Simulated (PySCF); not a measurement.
**CH2FI (fluoroiodomethane) at r2SCAN/def2-SVP (core potential)**

Aim: the vertical ionisation energy of CH2FI (fluoroiodomethane) at r2SCAN/def2-SVP (core potential), from 2 runs. The job is set up through a Python script.

The calculation is run with PySCF 2.14.0.

2 further runs of the same task are left out: 2 set aside as unsound or not needed.

## (1) The molecule

CH2FI: 5 atoms, total charge 0, spin state singlet. SMILES: `FCI`. Geometry: relaxed at PBE0-D4/def2-TZVP.

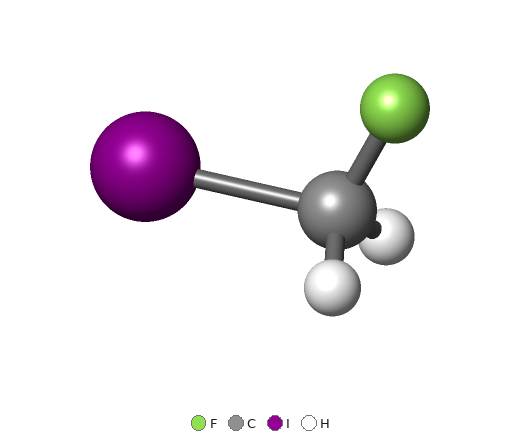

The structure, seen from a chosen angle (fluorine green, carbon grey, iodine purple, hydrogen white).

## (2) The energy at r2SCAN/def2-SVP (core potential)

Input file job.py:

```python
from pyscf import gto, dft

mol = gto.M(
    atom='''
F      1.196300     0.710900    -0.175500
C      0.160600    -0.114100     0.103400
I     -1.632300     0.547900    -0.864200
H      0.368100    -1.112000    -0.277200
H     -0.042700    -0.106200     1.172200
''',
    spin=0,
    verbose=3,
    ecp={'I': 'def2-svp'},
    basis='def2-svp',
    max_memory=1860,
)

ks = dft.RKS(mol)
ks.xc = 'r2scan'
ks.grids.level = 5
ks.conv_tol = 1e-10
ks.kernel()
if not ks.converged:
    ks = ks.newton().run(ks.mo_coeff, ks.mo_occ)

e_final = ks.e_tot
print(f'total energy: {e_final:.8f} hartree')
```

Run with:

```
$ OMP_NUM_THREADS=1 python job.py
```

Log:

```text
converged SCF energy = -436.772250103911
total energy: -436.77225010 hartree
```

Wall time 19 s (1 thread of Arm Neoverse V1, shared host); peak memory 0.37 GiB.

## (3) The doublet cation

Input file calc.py:

```python
from pyscf import gto, dft

mol = gto.M(
    atom=[
    ('F', (1.196300, 0.710900, -0.175500)),
    ('C', (0.160600, -0.114100, 0.103400)),
    ('I', (-1.632300, 0.547900, -0.864200)),
    ('H', (0.368100, -1.112000, -0.277200)),
    ('H', (-0.042700, -0.106200, 1.172200)),
],
    basis='def2-svp',
    spin=1,
    ecp={'I': 'def2-svp'},
    verbose=3,
    max_memory=1860,
    charge=1,
)

calc0 = dft.UKS(mol, xc='r2scan')
calc0.grids.level = 5
calc0.conv_tol = 1e-10
calc0.kernel()
if not calc0.converged:
    calc0 = calc0.newton().run(calc0.mo_coeff, calc0.mo_occ)

e_final = calc0.e_tot
print(f'total energy: {e_final:.8f} hartree')
```

Run with:

```
$ OMP_NUM_THREADS=1 python calc.py
```

Log:

```text
WARN: HOMO -0.73195027995417 >= LUMO -0.731950279954166

converged SCF energy = -436.405560995175  <S^2> = 0.75341212  2S+1 = 2.0034092
total energy: -436.40556100 hartree
```

It took 42 s on 1 thread of Arm Neoverse V1, shared host; peak memory 0.39 GiB.

## (4) Results

Level: r2SCAN/def2-SVP (core potential).

```
                                          quantity          value
                       singlet CH2FI: total energy  -436.77225 Eh
                      singlet CH2FI: dipole moment         1.68 D
                        singlet CH2FI: HOMO energy       -6.60 eV
                        singlet CH2FI: LUMO energy       -1.64 eV
                      singlet CH2FI: HOMO–LUMO gap        4.96 eV
                      doublet cation: total energy  -436.40556 Eh
doublet cation: HOMO energy (highest over α and β)      -13.92 eV
 doublet cation: LUMO energy (lowest over α and β)      -13.17 eV
                              doublet cation: ⟨S²⟩          0.753
vertical ionisation energy (to the doublet cation)       9.978 eV
```

What this shows: Removing an electron at fixed nuclei costs 9.98 eV (963 kJ/mol). The negative HOMO energy of the first species, 6.60 eV, lies 3.38 eV below that difference. Mulliken charges (doublet cation) run from -0.15 on F1 to +0.71 on I3.
